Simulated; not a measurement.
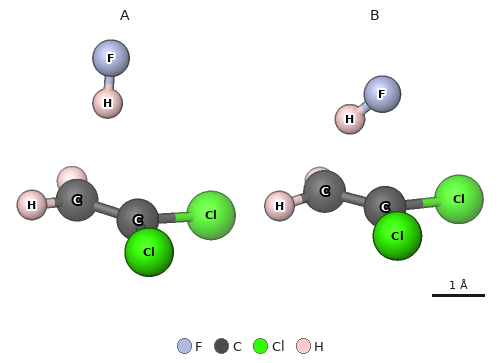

Two geometries of C$_{2}$H$_{3}$Cl$_{2}$F (started from a transition state, displaced along its imaginary mode), drawn at one scale. One is the start of a relaxation, the other its converged end. A ball-and-stick model, seen at a tilt.

Theory: RKS PBE0-D4/def2-TZVP. (force threshold 0.005 eV/Å; at most 200 steps)

**Which one is relaxed?**

Structure A is the relaxed one. After 10 accepted moves (11 points after the start) the energy has fallen by 0.823 eV. The largest force component goes from 2.4 to 0.0027 eV/Å. The line search rejected the trial step at point 5 of the run, counted from 0. The F atom moves most after the best rigid fit: 0.82 Å. By element the largest moves are F 0.82 Å, H 0.38 Å, Cl 0.33 Å, C 0.26 Å. Some distances before and after: C–H 1.625 → 2.145 Å, C–C 1.310 → 1.328 Å, F–H 0.915 → 0.929 Å, C–Cl 1.707 → 1.712 Å. The run took roughly 120 core-seconds on a shared host.
